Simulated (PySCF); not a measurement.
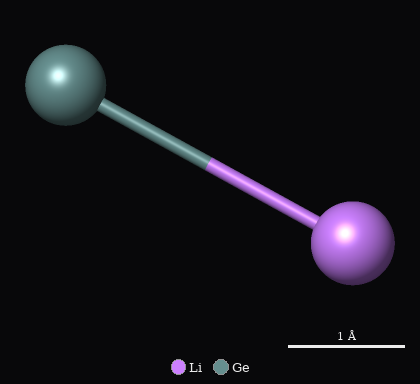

A diatomic species, drawn at its SCS-MP2/3-21G (UHF) bond length. State: charge +1, triplet. Singly occupied orbitals: σ↑ π↑. Program: PySCF 2.14.0; non-relativistic.

Give the equilibrium distance, the harmonic wavenumber and the dissociation energy to ground-configuration atoms with M06/3-21G (UKS); PW91/3-21G (UKS); SCS-MP2/3-21G (UHF); r2SCAN/3-21G (UKS).

The species is GeLi(+).

| level | r_e (Å) | ω_e (cm⁻¹) | D_e (eV) |
| --- | --- | --- | --- |
| M06/3-21G (UKS) | 2.843 | 240 | 0.81 |
| PW91/3-21G (UKS) | 2.815 | 239 | 0.94 |
| SCS-MP2/3-21G (UHF) | 2.850 | 246 | 0.83 |
| r2SCAN/3-21G (UKS) | 2.855 | 234 | 0.79 |
